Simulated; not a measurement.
# 135-atom supercell of perovskite BaZrO3

Aim: the perfect cell at several levels of theory (PBEsol, HSE06 and r²SCAN), as the reference that defects and stacks are counted from.

All numbers are computed with an electronic-structure code (PAW, plane waves).

### Step 1. Starting point

135 atoms (27 Ba, 27 Zr, 81 O); a = 12.543 Å, b = 12.543 Å, c = 12.543 Å, α = 90.00°, β = 90.00°, γ = 90.00°.

Plan of the steps: (2) PBEsol single point at the Γ point alone, on 1 × data-centre GPU with 8 threads; (3) HSE06 single point at the Γ point alone, on 1 × data-centre GPU with 8 threads; (4) r²SCAN single point at the Γ point alone, on 1 × data-centre GPU with 8 threads.

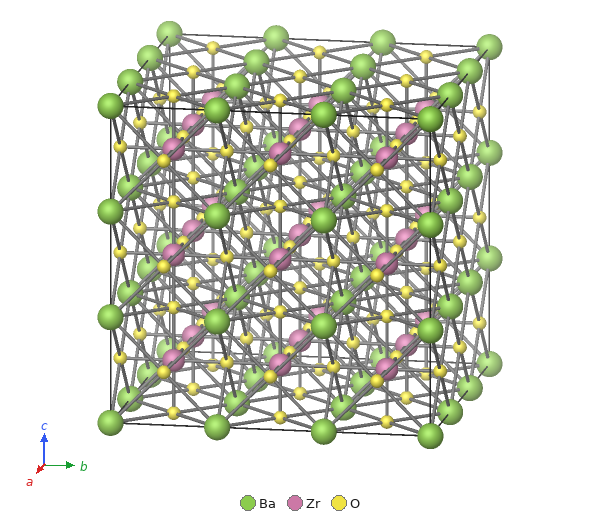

Start, viewed slightly off an axis; barium green, zirconium pink, oxygen yellow. Atoms on faces are repeated.

### Step 2. PBEsol single point

Contents of in.yaml:

```yaml
crystal:
  lattice:
    - [12.542941, 0.000000, 0.000000]
    - [0.000000, 12.542941, 0.000000]
    - [0.000000, 0.000000, 12.542941]
  atoms:
    - { symbol: Ba, position: [0.000000, 0.000000, 0.000000] }
    - { symbol: Ba, position: [0.000000, 0.000000, 0.333333] }
    - { symbol: Ba, position: [0.000000, 0.000000, 0.666667] }
    - { symbol: Ba, position: [0.000000, 0.333333, 0.000000] }
    - { symbol: Ba, position: [0.000000, 0.333333, 0.333333] }
    - { symbol: Ba, position: [0.000000, 0.333333, 0.666667] }
    - { symbol: Ba, position: [0.000000, 0.666667, 0.000000] }
    - { symbol: Ba, position: [0.000000, 0.666667, 0.333333] }
    - { symbol: Ba, position: [0.000000, 0.666667, 0.666667] }
    - { symbol: Ba, position: [0.333333, 0.000000, 0.000000] }
    - { symbol: Ba, position: [0.333333, 0.000000, 0.333333] }
    - { symbol: Ba, position: [0.333333, 0.000000, 0.666667] }
    - { symbol: Ba, position: [0.333333, 0.333333, 0.000000] }
    - { symbol: Ba, position: [0.333333, 0.333333, 0.333333] }
    - { symbol: Ba, position: [0.333333, 0.333333, 0.666667] }
    - { symbol: Ba, position: [0.333333, 0.666667, 0.000000] }
    - { symbol: Ba, position: [0.333333, 0.666667, 0.333333] }
    - { symbol: Ba, position: [0.333333, 0.666667, 0.666667] }
    - { symbol: Ba, position: [0.666667, 0.000000, 0.000000] }
    - { symbol: Ba, position: [0.666667, 0.000000, 0.333333] }
    - { symbol: Ba, position: [0.666667, 0.000000, 0.666667] }
    - { symbol: Ba, position: [0.666667, 0.333333, 0.000000] }
    - { symbol: Ba, position: [0.666667, 0.333333, 0.333333] }
    - { symbol: Ba, position: [0.666667, 0.333333, 0.666667] }
    - { symbol: Ba, position: [0.666667, 0.666667, 0.000000] }
    - { symbol: Ba, position: [0.666667, 0.666667, 0.333333] }
    - { symbol: Ba, position: [0.666667, 0.666667, 0.666667] }
    - { symbol: Zr, position: [0.166667, 0.166667, 0.166667] }
    - { symbol: Zr, position: [0.166667, 0.166667, 0.500000] }
    - { symbol: Zr, position: [0.166667, 0.166667, 0.833333] }
    - { symbol: Zr, position: [0.166667, 0.500000, 0.166667] }
    - { symbol: Zr, position: [0.166667, 0.500000, 0.500000] }
    - { symbol: Zr, position: [0.166667, 0.500000, 0.833333] }
    - { symbol: Zr, position: [0.166667, 0.833333, 0.166667] }
    - { symbol: Zr, position: [0.166667, 0.833333, 0.500000] }
    - { symbol: Zr, position: [0.166667, 0.833333, 0.833333] }
    - { symbol: Zr, position: [0.500000, 0.166667, 0.166667] }
    - { symbol: Zr, position: [0.500000, 0.166667, 0.500000] }
    - { symbol: Zr, position: [0.500000, 0.166667, 0.833333] }
    - { symbol: Zr, position: [0.500000, 0.500000, 0.166667] }
    - { symbol: Zr, position: [0.500000, 0.500000, 0.500000] }
    - { symbol: Zr, position: [0.500000, 0.500000, 0.833333] }
    - { symbol: Zr, position: [0.500000, 0.833333, 0.166667] }
    - { symbol: Zr, position: [0.500000, 0.833333, 0.500000] }
    - { symbol: Zr, position: [0.500000, 0.833333, 0.833333] }
    - { symbol: Zr, position: [0.833333, 0.166667, 0.166667] }
    - { symbol: Zr, position: [0.833333, 0.166667, 0.500000] }
    - { symbol: Zr, position: [0.833333, 0.166667, 0.833333] }
    - { symbol: Zr, position: [0.833333, 0.500000, 0.166667] }
    - { symbol: Zr, position: [0.833333, 0.500000, 0.500000] }
    - { symbol: Zr, position: [0.833333, 0.500000, 0.833333] }
    - { symbol: Zr, position: [0.833333, 0.833333, 0.166667] }
    - { symbol: Zr, position: [0.833333, 0.833333, 0.500000] }
    - { symbol: Zr, position: [0.833333, 0.833333, 0.833333] }
    - { symbol: O, position: [0.166667, 0.166667, 0.000000] }
    - { symbol: O, position: [0.166667, 0.166667, 0.333333] }
    - { symbol: O, position: [0.166667, 0.166667, 0.666667] }
    - { symbol: O, position: [0.166667, 0.500000, 0.000000] }
    - { symbol: O, position: [0.166667, 0.500000, 0.333333] }
    - { symbol: O, position: [0.166667, 0.500000, 0.666667] }
    - { symbol: O, position: [0.166667, 0.833333, 0.000000] }
    - { symbol: O, position: [0.166667, 0.833333, 0.333333] }
    - { symbol: O, position: [0.166667, 0.833333, 0.666667] }
    - { symbol: O, position: [0.500000, 0.166667, 0.000000] }
    - { symbol: O, position: [0.500000, 0.166667, 0.333333] }
    - { symbol: O, position: [0.500000, 0.166667, 0.666667] }
    - { symbol: O, position: [0.500000, 0.500000, 0.000000] }
    - { symbol: O, position: [0.500000, 0.500000, 0.333333] }
    - { symbol: O, position: [0.500000, 0.500000, 0.666667] }
    - { symbol: O, position: [0.500000, 0.833333, 0.000000] }
    - { symbol: O, position: [0.500000, 0.833333, 0.333333] }
    - { symbol: O, position: [0.500000, 0.833333, 0.666667] }
    - { symbol: O, position: [0.833333, 0.166667, 0.000000] }
    - { symbol: O, position: [0.833333, 0.166667, 0.333333] }
    - { symbol: O, position: [0.833333, 0.166667, 0.666667] }
    - { symbol: O, position: [0.833333, 0.500000, 0.000000] }
    - { symbol: O, position: [0.833333, 0.500000, 0.333333] }
    - { symbol: O, position: [0.833333, 0.500000, 0.666667] }
    - { symbol: O, position: [0.833333, 0.833333, 0.000000] }
    - { symbol: O, position: [0.833333, 0.833333, 0.333333] }
    - { symbol: O, position: [0.833333, 0.833333, 0.666667] }
    - { symbol: O, position: [0.000000, 0.166667, 0.166667] }
    - { symbol: O, position: [0.000000, 0.166667, 0.500000] }
    - { symbol: O, position: [0.000000, 0.166667, 0.833333] }
    - { symbol: O, position: [0.000000, 0.500000, 0.166667] }
    - { symbol: O, position: [0.000000, 0.500000, 0.500000] }
    - { symbol: O, position: [0.000000, 0.500000, 0.833333] }
    - { symbol: O, position: [0.000000, 0.833333, 0.166667] }
    - { symbol: O, position: [0.000000, 0.833333, 0.500000] }
    - { symbol: O, position: [0.000000, 0.833333, 0.833333] }
    - { symbol: O, position: [0.333333, 0.166667, 0.166667] }
    - { symbol: O, position: [0.333333, 0.166667, 0.500000] }
    - { symbol: O, position: [0.333333, 0.166667, 0.833333] }
    - { symbol: O, position: [0.333333, 0.500000, 0.166667] }
    - { symbol: O, position: [0.333333, 0.500000, 0.500000] }
    - { symbol: O, position: [0.333333, 0.500000, 0.833333] }
    - { symbol: O, position: [0.333333, 0.833333, 0.166667] }
    - { symbol: O, position: [0.333333, 0.833333, 0.500000] }
    - { symbol: O, position: [0.333333, 0.833333, 0.833333] }
    - { symbol: O, position: [0.666667, 0.166667, 0.166667] }
    - { symbol: O, position: [0.666667, 0.166667, 0.500000] }
    - { symbol: O, position: [0.666667, 0.166667, 0.833333] }
    - { symbol: O, position: [0.666667, 0.500000, 0.166667] }
    - { symbol: O, position: [0.666667, 0.500000, 0.500000] }
    - { symbol: O, position: [0.666667, 0.500000, 0.833333] }
    - { symbol: O, position: [0.666667, 0.833333, 0.166667] }
    - { symbol: O, position: [0.666667, 0.833333, 0.500000] }
    - { symbol: O, position: [0.666667, 0.833333, 0.833333] }
    - { symbol: O, position: [0.166667, 0.000000, 0.166667] }
    - { symbol: O, position: [0.166667, 0.000000, 0.500000] }
    - { symbol: O, position: [0.166667, 0.000000, 0.833333] }
    - { symbol: O, position: [0.166667, 0.333333, 0.166667] }
    - { symbol: O, position: [0.166667, 0.333333, 0.500000] }
    - { symbol: O, position: [0.166667, 0.333333, 0.833333] }
    - { symbol: O, position: [0.166667, 0.666667, 0.166667] }
    - { symbol: O, position: [0.166667, 0.666667, 0.500000] }
    - { symbol: O, position: [0.166667, 0.666667, 0.833333] }
    - { symbol: O, position: [0.500000, 0.000000, 0.166667] }
    - { symbol: O, position: [0.500000, 0.000000, 0.500000] }
    - { symbol: O, position: [0.500000, 0.000000, 0.833333] }
    - { symbol: O, position: [0.500000, 0.333333, 0.166667] }
    - { symbol: O, position: [0.500000, 0.333333, 0.500000] }
    - { symbol: O, position: [0.500000, 0.333333, 0.833333] }
    - { symbol: O, position: [0.500000, 0.666667, 0.166667] }
    - { symbol: O, position: [0.500000, 0.666667, 0.500000] }
    - { symbol: O, position: [0.500000, 0.666667, 0.833333] }
    - { symbol: O, position: [0.833333, 0.000000, 0.166667] }
    - { symbol: O, position: [0.833333, 0.000000, 0.500000] }
    - { symbol: O, position: [0.833333, 0.000000, 0.833333] }
    - { symbol: O, position: [0.833333, 0.333333, 0.166667] }
    - { symbol: O, position: [0.833333, 0.333333, 0.500000] }
    - { symbol: O, position: [0.833333, 0.333333, 0.833333] }
    - { symbol: O, position: [0.833333, 0.666667, 0.166667] }
    - { symbol: O, position: [0.833333, 0.666667, 0.500000] }
    - { symbol: O, position: [0.833333, 0.666667, 0.833333] }
kpoints:
  mp_grid: { grid: [1, 1, 1] }
hamiltonian:
  xc: pbesol
scf:
  occupations: { method: fermi_dirac, width: 0.01 }
output:
  forces: true
  eigenvalues: true
  stress: true
  populations: true
  eigenstates: { kpoints: [[0, 0, 0]], e_range: [-6.0, 6.0], localisation: true }
```

The log of this run was not kept. Its report gave:

```csv
item,value
plane waves,38497
k points,1
bands,675
electrons,1080
SCF iterations,7
free energy (eV),-315438.8487
E at zero smearing (eV),-315438.8487
Fermi energy (eV),11.264
largest force (eV/Å),0.000 on atom 1
pressure (GPa),0.15
```

It took 6 s on 1 × data-centre GPU with 8 threads, shared host; peak host memory 2.7 GiB.

Spacing of the frontier levels at the Γ point alone: 3.32 eV (9.602 to 12.926 eV).

Frontier states and how far they spread:

```csv
level (eV),spin,filling,atoms sharing it,main element,its share,largest atom
-0.10,both,2.00,46.0,O,0.98,–
-0.10,both,2.00,55.7,O,0.98,–
0.00,both,2.00,68.4,O,0.95,–
0.00,both,2.00,72.9,O,0.95,–
0.00,both,2.00,73.2,O,0.95,–
3.32,both,0.00,70.1,Zr,0.58,–
3.32,both,0.00,70.2,Zr,0.58,–
3.32,both,0.00,70.3,Zr,0.58,–
```

### Step 3. HSE06 single point

Edit in.yaml of step 2 so:

```diff
@@ -144,3 +144,3 @@
 hamiltonian:
-  xc: pbesol
+  xc: hse06
 scf:
@@ -150,3 +150,2 @@
   eigenvalues: true
-  stress: true
   populations: true
```

Only the run's report was kept, not its log:

```csv
item,value
plane waves,38497
k points,1
bands,675
electrons,1080
SCF iterations,14
outer exchange loops,2
free energy (eV),-319988.3973
E at zero smearing (eV),-319988.3973
Fermi energy (eV),11.131
largest force (eV/Å),0.000 on atom 1
```

It took 2.4 min on 1 × data-centre GPU with 8 threads, shared host; peak host memory 8.7 GiB.

At the Γ point alone the filled levels end at 8.641 eV and the empty ones begin at 13.620 eV, a spacing of 4.98 eV.

The states next to the gap (eigenstates.tsv), from the top filled level:

| level (eV) | spin | filling | atoms sharing it | main element | its share | largest atom |
| --- | --- | --- | --- | --- | --- | --- |
| -0.03 | both | 2.00 | 48.9 | O | 0.98 | – |
| -0.03 | both | 2.00 | 62.8 | O | 0.98 | – |
| 0.00 | both | 2.00 | 75.9 | O | 0.94 | – |
| 0.00 | both | 2.00 | 85.7 | O | 0.94 | – |
| 0.00 | both | 2.00 | 86.7 | O | 0.94 | – |
| 4.98 | both | 0.00 | 71.7 | Zr | 0.57 | – |
| 4.98 | both | 0.00 | 71.9 | Zr | 0.57 | – |
| 4.98 | both | 0.00 | 72.0 | Zr | 0.57 | – |

### Step 4. r²SCAN on the same atoms

Edit in.yaml of step 3 so:

```diff
@@ -144,3 +144,3 @@
 hamiltonian:
-  xc: hse06
+  xc: r2scan
 scf:
```

Only the run's report was kept, not its log:

```
                   item            value
            plane waves            50061
               k points                1
                  bands              675
              electrons             1080
         SCF iterations                8
       free energy (eV)     -320634.3764
E at zero smearing (eV)     -320634.3764
      Fermi energy (eV)           11.402
   largest force (eV/Å)  0.000 on atom 1
```

Run time: 9.2 s. Hardware: 1 × data-centre GPU with 8 threads, shared host; peak host memory 5 GiB.

Top filled level 9.424 eV, lowest empty level 13.379 eV: 3.95 eV apart at the Γ point alone.

Frontier states and how far they spread:

```csv
level (eV),spin,filling,atoms sharing it,main element,its share,largest atom
-0.07,both,2.00,52.8,O,0.98,–
-0.07,both,2.00,54.5,O,0.98,–
0.00,both,2.00,76.7,O,0.95,–
0.00,both,2.00,77.6,O,0.95,–
0.00,both,2.00,83.8,O,0.95,–
3.95,both,0.00,67.7,Zr,0.59,–
3.95,both,0.00,68.0,Zr,0.59,–
3.95,both,0.00,68.0,Zr,0.59,–
```

### Step 5. Summary of results

| level | time | top filled to lowest empty (eV) | energy (eV/atom) | pressure (GPa) |
| --- | --- | --- | --- | --- |
| PBEsol | 6 s (GPU) | 3.32 | -2336.5841 | 0.15 |
| HSE06 | 2.4 min (GPU) | 4.98 | -2370.2844 | - |
| r²SCAN | 9.2 s (GPU) | 3.95 | -2375.0695 | - |

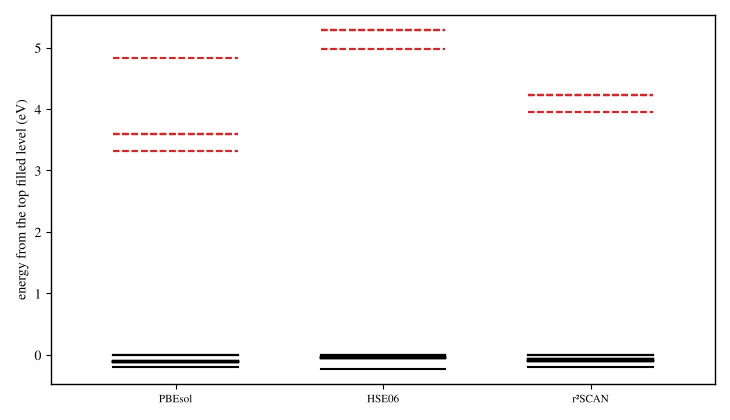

Levels near the gap by PBEsol, HSE06, r²SCAN: filled black, empty red and dashed.

At the same k points, PBEsol gives a spacing 1.66 eV smaller and r²SCAN gives a spacing 1.03 eV smaller than the 4.98 eV of HSE06. The HSE06 single point took about 24 times as long as the PBEsol one on the same kind of device. With one k point the spacing samples only the states that fold onto it, so it can exceed the gap over the zone.
